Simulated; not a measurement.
A series of calculations on C₂H₉NSi

### Relaxation

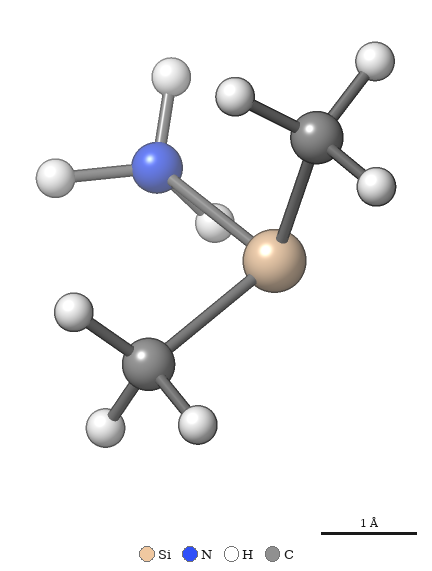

C$_{2}$H$_{9}$NSi (started from a transition state, displaced along its imaginary mode), before the relaxation. Style: ball-and-stick. Shown from a free direction.

All numbers below come from an electronic-structure code, RKS PBE0-D4/def2-TZVP.

Input
```yaml
crystal:
  periodic: [false, false, false]
  atoms:
    - {symbol: Si, position_ang: [0.166955, -0.656980, -0.515507]}
    - {symbol: N, position_ang: [1.674438, 0.572355, 0.083653]}
    - {symbol: H, position_ang: [1.897007, 0.027576, -0.655130]}
    - {symbol: C, position_ang: [-0.594199, -1.257953, 1.090192]}
    - {symbol: C, position_ang: [-0.953078, 0.701703, -1.174022]}
    - {symbol: H, position_ang: [1.515051, 1.637956, 0.103244]}
    - {symbol: H, position_ang: [2.210171, 0.366639, 0.892755]}
    - {symbol: H, position_ang: [-0.953617, -0.457185, 1.736731]}
    - {symbol: H, position_ang: [-1.444260, -1.883226, 0.794693]}
    - {symbol: H, position_ang: [0.089206, -1.902686, 1.652101]}
    - {symbol: H, position_ang: [-1.283986, 1.419867, -0.419900]}
    - {symbol: H, position_ang: [-0.489269, 1.238595, -2.011351]}
    - {symbol: H, position_ang: [-1.834519, 0.193338, -1.577559]}
basis:
  gaussian: {orbitals: def2-TZVP}
hamiltonian: {xc: pbe0, dispersion: d4}
relax: {f_tol: 0.005, max_steps: 200}
```

> Predict the outcome.

The atom that moves furthest after the best rigid fit is H3 (0.90 Å). Largest moves by element: H 0.90 Å, Si 0.26 Å, N 0.16 Å, C 0.13 Å. Among the contacts that change: Si1–H3 1.866 → 2.562 Å, N2–H3 0.945 → 1.015 Å, N2–H6 1.078 → 1.019 Å, Si1–C4 1.876 → 1.923 Å. Bond angles that change, for instance: Si1–N2–H3 66.2° → 109.8°, H3–N2–H6 128.3° → 108.5°, N2–Si1–C4 104.0° → 91.2°. Among other motions, groups turn about Si1–N2 by about 40°. Over 11 geometry steps the energy falls by 25.4 kcal/mol. Largest force component: 4.8 eV/Å at the start, 0.0007 eV/Å at the end. The run took about 80 core-seconds on a shared host.

Step by step:

| step | E − E(0), kcal/mol | largest force component, eV/Å |
| --- | --- | --- |
| 0 | 0.00 | 4.7980 |
| 1 | -14.40 | 1.0240 |
| 2 | -20.00 | 0.6008 |
| 3 | -22.16 | 0.5717 |
| 4 | -23.81 | 1.0890 |
| 5 | -25.06 | 0.2251 |
| 6 | -25.32 | 0.0763 |
| 7 | -25.35 | 0.0468 |
| 8 | -25.38 | 0.0136 |
| 9 | -25.38 | 0.0176 |
| 10 | -25.38 | 0.0060 |
| 11 | -25.38 | 0.0007 |

Final geometry:

```xyz
13

Si    0.2032   -0.8547   -0.6766
N     1.5698    0.4449    0.0823
H     2.0555    0.9149   -0.6745
C    -0.5528   -1.1423    1.0674
C    -0.9251    0.5959   -1.2411
H     1.1416    1.1505    0.6801
H     2.2611   -0.0616    0.6255
H    -0.7919   -0.2203    1.6156
H    -1.4933   -1.6910    0.9449
H     0.0844   -1.7689    1.6998
H    -1.1275    1.3429   -0.4608
H    -0.5317    1.1110   -2.1235
H    -1.8934    0.1785   -1.5390
```

After the run, drawn alike:

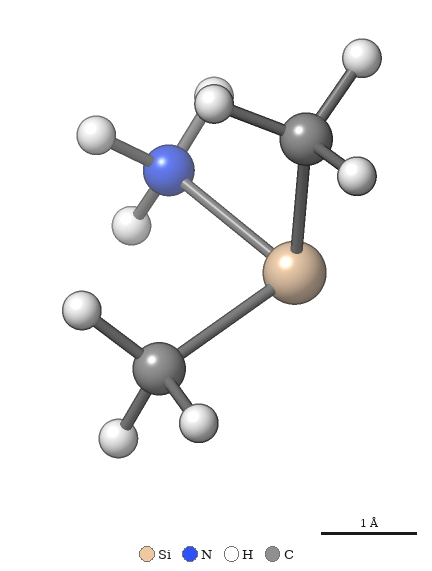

### Relaxation

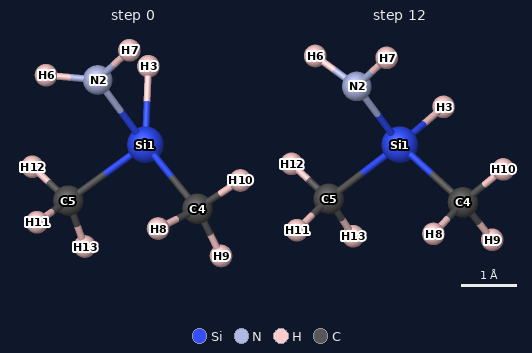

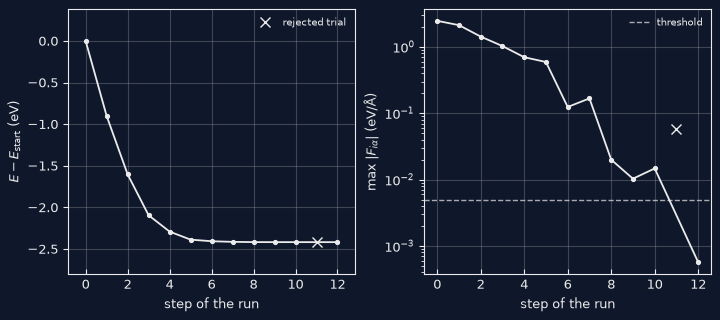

First and last geometry of a relaxation of C2H9NSi (started from a transition state, displaced along its imaginary mode), with the history of the run. Style: ball-and-stick. Shown from a free direction.

Theory: RKS PBE0-D4/def2-TZVP. (force threshold 0.005 eV/Å; at most 200 steps)

What do the curves and the structures tell?

Answer. It converged. The atom that moves furthest after the best rigid fit is H3 (1.01 Å). Largest moves by element: H 1.01 Å, N 0.33 Å, Si 0.28 Å, C 0.12 Å. Near-neighbour distances that change, for instance: Si1–N2 1.781 → 1.728 Å, N2–H6 0.961 → 1.008 Å, Si1–C4 1.908 → 1.866 Å, N2–H7 1.047 → 1.008 Å. Bond angles that change, for instance: N2–Si1–H3 63.2° → 113.8°, H3–Si1–C4 139.1° → 107.5°, H3–Si1–C5 115.3° → 107.5°. After 11 accepted moves (12 points after the start) the energy has fallen by 2.417 eV. The largest force component goes from 2.5 to 0.00057 eV/Å. The line search rejected the trial step at point 11 of the run, counted from 0. The run took of the order of 90 core-seconds on a shared host.

```json
{"step": "0", "E − E(0), eV": "0.0000", "largest force component, eV/Å": "2.4640", "note": ""}
{"step": "1", "E − E(0), eV": "-0.9015", "largest force component, eV/Å": "2.1210", "note": ""}
{"step": "2", "E − E(0), eV": "-1.6028", "largest force component, eV/Å": "1.4260", "note": ""}
{"step": "3", "E − E(0), eV": "-2.0945", "largest force component, eV/Å": "1.0270", "note": ""}
{"step": "4", "E − E(0), eV": "-2.2908", "largest force component, eV/Å": "0.6976", "note": ""}
{"step": "5", "E − E(0), eV": "-2.3874", "largest force component, eV/Å": "0.5910", "note": ""}
{"step": "6", "E − E(0), eV": "-2.4065", "largest force component, eV/Å": "0.1242", "note": ""}
{"step": "7", "E − E(0), eV": "-2.4141", "largest force component, eV/Å": "0.1672", "note": ""}
{"step": "8", "E − E(0), eV": "-2.4171", "largest force component, eV/Å": "0.0200", "note": ""}
{"step": "9", "E − E(0), eV": "-2.4174", "largest force component, eV/Å": "0.0103", "note": ""}
{"step": "10", "E − E(0), eV": "-2.4175", "largest force component, eV/Å": "0.0147", "note": ""}
{"step": "11", "E − E(0), eV": "-2.4174", "largest force component, eV/Å": "0.0576", "note": "rejected"}
{"step": "12", "E − E(0), eV": "-2.4175", "largest force component, eV/Å": "0.0006", "note": ""}
```

### Reaction

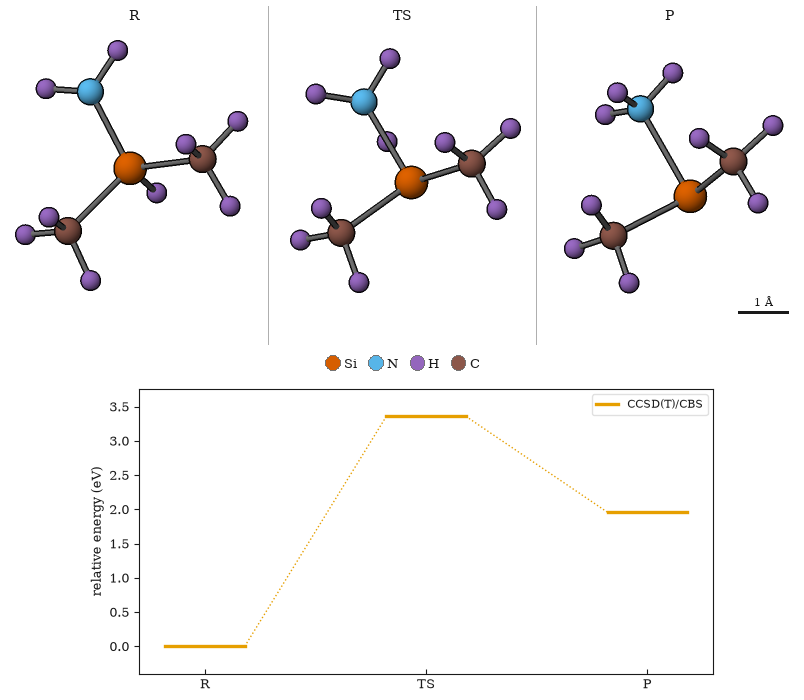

A reaction step of C2H9NSi, with its energy diagram. A ball-and-stick model, seen at a tilt. Dashed sticks mark bonds that form or break.

Stationary points at PBE0-D4/def2-TZVP, single-point energies with CCSD(T)/CBS (def2-TZVPP where no basis is named). The energies are electronic, without zero-point or thermal terms, and both ends are the minima reached downhill from the saddle, with any fragments still in contact. CCSD(T)/CBS stands for a frozen-core estimate: MP2 correlation extrapolated from def2-TZVPP and def2-QZVPP, CCSD(T) minus MP2 from the smaller set.

**What happens, and what does it cost?**

From R over the saddle to P, a bond forms: H–N (2.71 → 1.34 → 1.01 Å). A bond breaks: H–Si (1.50 → 1.64 → 2.56 Å). Bonds that stay but change much: N–Si (1.73 → 1.90 → 2.03 Å). The saddle has one imaginary mode, 1534i cm⁻¹. With CCSD(T)/CBS the barrier is 3.36 eV from R and 1.40 eV from P, and P lies 1.96 eV above R.

### Reaction

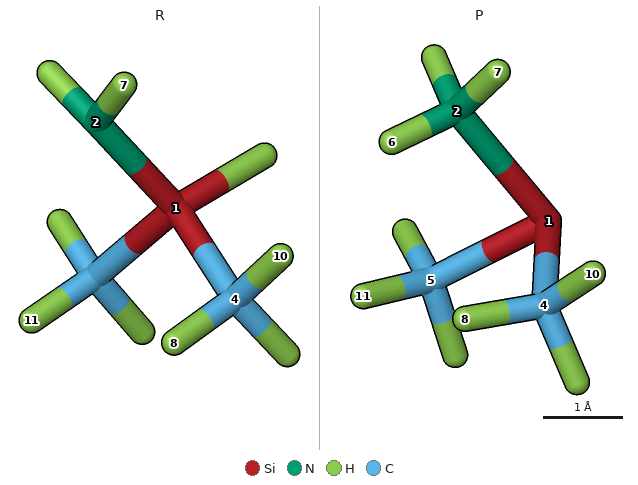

Reactant (R) and product (P) of one elementary step of C₂H₉NSi. The picture is a stick view, seen from a free direction.

Stationary points at PBE0-D4/def2-TZVP, single-point energies with PBE-QIDH, PBE-D4, B97M-V (def2-TZVPP where no basis is named). The energies are electronic, without zero-point or thermal terms, and both ends are the minima reached downhill from the saddle, with any fragments still in contact.

What is the transition state like, and how high is the barrier?

Answer. From R over the saddle to P, a bond forms: H–N (2.71 → 1.34 → 1.01 Å). A bond breaks: H–Si (1.50 → 1.64 → 2.56 Å). Bonds that stay but change much: N–Si (1.73 → 1.90 → 2.03 Å). The saddle has one imaginary mode, 1534i cm⁻¹. With PBE-QIDH the barrier is 329.0 kJ/mol from R and 134.3 kJ/mol from P, and P lies 194.6 kJ/mol above R.

```csv
level,barrier from R (kJ/mol),barrier from P (kJ/mol),P less R (kJ/mol)
PBE-QIDH,329.0,134.3,194.6
PBE-D4,278.1,108.5,169.5
B97M-V,312.1,124.7,187.4
```

The saddle point in the same view, with dashed sticks for the bonds that form or break:

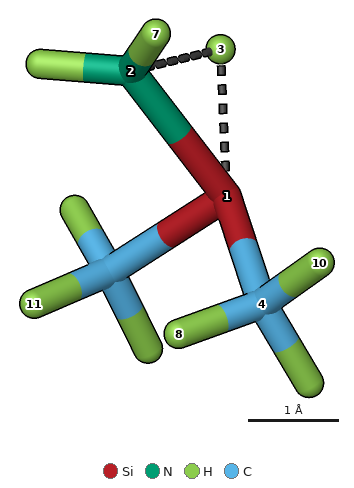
